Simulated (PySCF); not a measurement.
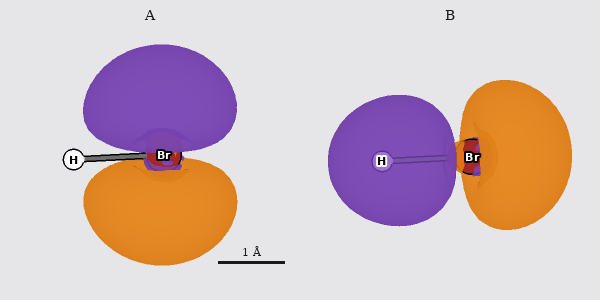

*HBr. Two frontier orbitals, each drawn at the value that holds 80 % of its norm (orange and purple are the two phases), in no order; of a degenerate pair one member is drawn.*

Level of theory: PBE0/def2-TZVPPD, non-relativistic Hamiltonian with scalar-relativistic core potentials where named, at a bond length of 1.422 Å in PySCF 2.14.0.

Q: Name the orbitals and rank them from lowest to highest energy.

A: Orbital B: σ, occupied, −12.51 eV; mainly on Br (70 %).
Orbital A: π, occupied, −8.79 eV; almost wholly on Br.
